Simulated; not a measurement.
# Calculations on C2H5Ga and related structures

Part 1: Relaxation

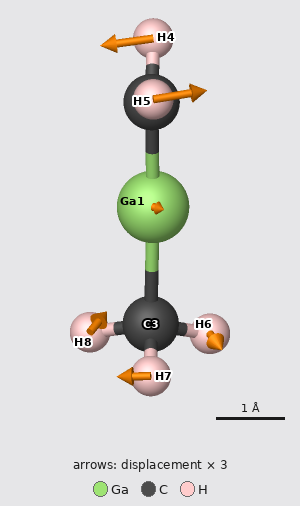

A relaxation of C2H5Ga. The starting structure is drawn; orange arrows show the displacements, magnified 3 times. The two geometries are superimposed by the best rigid fit.

A ball-and-stick model, seen from a free direction.

It is one of the separated products of a reaction.

These are results of RKS PBE0-D4/def2-TZVP, not measurements.

Input file:
```yaml
crystal:
  periodic: [false, false, false]
  atoms:
    - {symbol: Ga, position_ang: [-1.025740, 0.191562, -0.578637]}
    - {symbol: C, position_ang: [-1.272185, -1.290579, -1.532362]}
    - {symbol: C, position_ang: [-0.884586, 1.814280, 0.461078]}
    - {symbol: H, position_ang: [-0.533552, -2.082355, -1.545131]}
    - {symbol: H, position_ang: [-2.136919, -1.412030, -2.173359]}
    - {symbol: H, position_ang: [0.009277, 2.375331, 0.186748]}
    - {symbol: H, position_ang: [-1.757947, 2.440333, 0.263548]}
    - {symbol: H, position_ang: [-0.856460, 1.590364, 1.528000]}
basis:
  gaussian: {orbitals: def2-TZVP}
hamiltonian: {xc: pbe0, dispersion: d4}
relax: {f_tol: 0.005, max_steps: 200}
```

Launched with:
```bash
dft run in.yaml --threads 8 --pin off --events-out ev --progress --plain --max-ram 19148MiB
```

Q: Which element moves most?

A: Hydrogen: up to 0.27 Å, against 0.06 Å for gallium.

Q: What happened in the run?

A: Over 22 accepted moves (24 points after the start) the energy falls by 0.34 kJ/mol. Largest force component: 0.17 eV/Å at the start, 0.0028 eV/Å at the end. The line search rejected the trial steps at points 2, 10 of the run, counted from 0. The forces were under the threshold at step 8 (counted from 0), but the run went on from there. H5 moves most after the best rigid fit: 0.27 Å. By element the largest moves are H 0.27 Å, Ga 0.06 Å, C 0.05 Å. Among the angles between lasting bonds that change: C2–Ga1–C3 176.2° → 173.5°.

Part 2: Relaxation

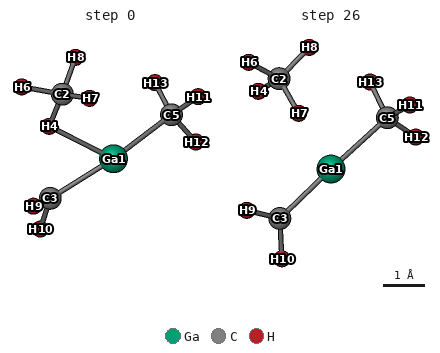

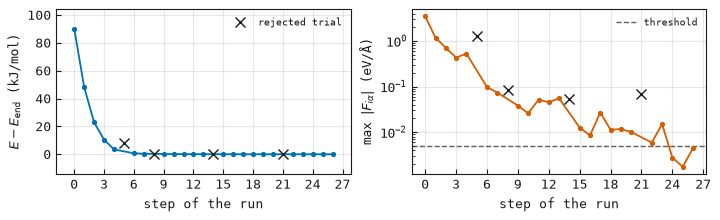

First and last geometry of a relaxation of C₃H₉Ga (started from a transition state, displaced along its imaginary mode), with the history of the run. Style: ball-and-stick. Shown at a tilt.

The calculation used RKS PBE0-D4/def2-TZVP.

Input
```yaml
crystal:
  periodic: [false, false, false]
  atoms:
    - {symbol: Ga, position_ang: [-0.578783, 0.283431, -0.561614]}
    - {symbol: C, position_ang: [1.386406, -0.708053, 0.406134]}
    - {symbol: C, position_ang: [-0.963193, -1.428402, -1.098912]}
    - {symbol: H, position_ang: [0.472698, -1.147190, 0.098361]}
    - {symbol: C, position_ang: [-0.821449, 1.927360, 0.477710]}
    - {symbol: H, position_ang: [1.872345, -1.672386, 0.556669]}
    - {symbol: H, position_ang: [2.074337, -0.113428, -0.238060]}
    - {symbol: H, position_ang: [1.344273, -0.193463, 1.376031]}
    - {symbol: H, position_ang: [-0.157158, -1.919443, -1.673424]}
    - {symbol: H, position_ang: [-1.947750, -1.777961, -1.346165]}
    - {symbol: H, position_ang: [0.010835, 2.622271, 0.370840]}
    - {symbol: H, position_ang: [-1.724128, 2.416525, 0.095390]}
    - {symbol: H, position_ang: [-0.968534, 1.710640, 1.537041]}
basis:
  gaussian: {orbitals: def2-TZVP}
hamiltonian: {xc: pbe0, dispersion: d4}
relax: {f_tol: 0.005, max_steps: 200}
```

Run as
```bash
dft run in.yaml --threads 8 --pin off --events-out ev --progress --plain --max-ram 19148MiB
```

Q: Did the run converge, and what did it change?

A: It converged. The atom that moves furthest after the best rigid fit is H10 (0.93 Å). Largest moves by element: H 0.93 Å, C 0.55 Å, Ga 0.45 Å. Among the contacts that change: Ga1–H4 1.894 → 2.758 Å, Ga1–C2 2.404 → 3.125 Å, Ga1–C3 1.835 → 1.780 Å, C2–H4 1.059 → 1.093 Å. Bonds break: Ga1–H4 (1.89 → 2.76 Å). Bond angles that change, for instance: C3–Ga1–C5 155.8° → 176.2°, H4–C2–H7 125.8° → 110.6°, H4–C2–H6 93.3° → 108.1°. Over 22 accepted moves (26 points after the start) the energy falls by 90.1 kJ/mol. Largest force component: 3.5 eV/Å at the start, 0.0044 eV/Å at the end. The line search rejected the trial steps at points 5, 8, 14, 21 of the run, counted from 0.

Part 3: Reaction

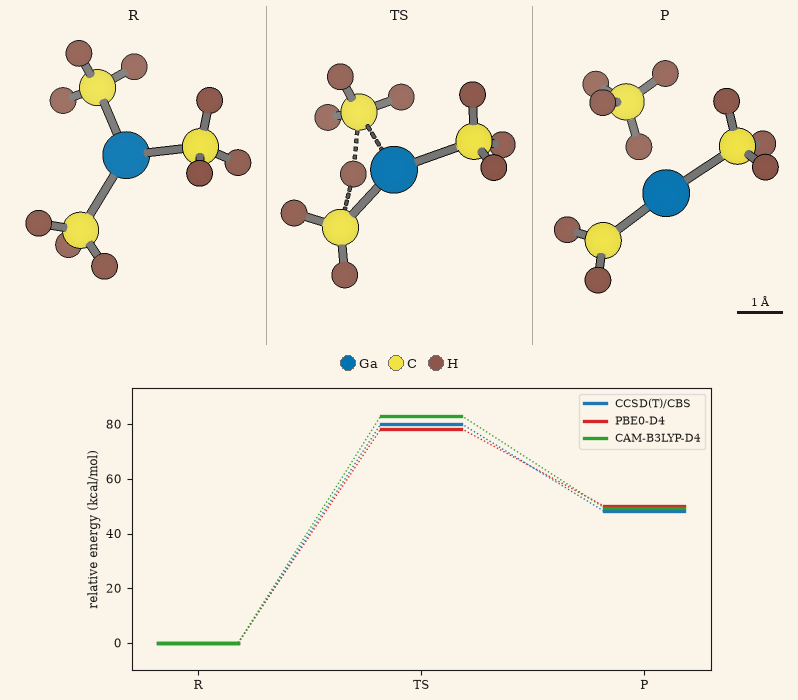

A reaction step of C3H9Ga, with its energy diagram. The picture is a ball-and-stick view, seen at a tilt. Dashed sticks mark bonds that form or break.

Stationary points at PBE0-D4/def2-TZVP, single-point energies with CCSD(T)/CBS, PBE0-D4, CAM-B3LYP-D4 (def2-TZVPP where no basis is named). The energies are electronic, without zero-point or thermal terms, and both ends are the minima reached downhill from the saddle, with any fragments still in contact. CCSD(T)/CBS stands for a frozen-core estimate: MP2 correlation extrapolated from def2-TZVPP and def2-QZVPP, CCSD(T) minus MP2 from the smaller set.

What happens, and what does it cost?

Answer. Counted by bonded pieces, R holds C₃H₉Ga and P holds CH₄ + C₂H₅Ga. From R over the saddle to P, a bond forms: C–H (3.59 → 1.41 → 1.09 Å). Bonds break: C–Ga (1.98 → 2.28 → 3.12 Å), C–H (1.09 → 1.56 → 3.22 Å). The saddle has one imaginary mode, 1600i cm⁻¹. With CCSD(T)/CBS the barrier is 80.2 kcal/mol from R and 32.0 kcal/mol from P, and P lies 48.1 kcal/mol above R.

```
       level  barrier from R (kcal/mol)  barrier from P (kcal/mol)  P less R (kcal/mol)
 CCSD(T)/CBS                       80.2                       32.0                 48.1
     PBE0-D4                       78.4                       28.3                 50.0
CAM-B3LYP-D4                       83.1                       33.7                 49.4
```

Against CCSD(T)/CBS, PBE0-D4 comes closest on the barrier from R (−1.8 kcal/mol) and CAM-B3LYP-D4 misses most (+3.0 kcal/mol).

Wall times, where recorded: PBE0-D4/def2-TZVPP (3 runs, 13 atoms), 2 to 2.5 s each; CAM-B3LYP-D4/def2-TZVPP (3 runs, 13 atoms), 1.9 to 2.7 s each; PBE0-D4/def2-TZVP relaxation (8 atoms), 24 s; PBE0-D4/def2-TZVP (13 atoms), 44 s; PBE0-D4/def2-TZVP vibrational analysis (3 runs, 13 atoms), 94 s to 2.2 min each. They ran on 8 threads of Intel Xeon Platinum 8488C. This isn't a like-for-like benchmark. The hosts were shared, and the program was a development build.
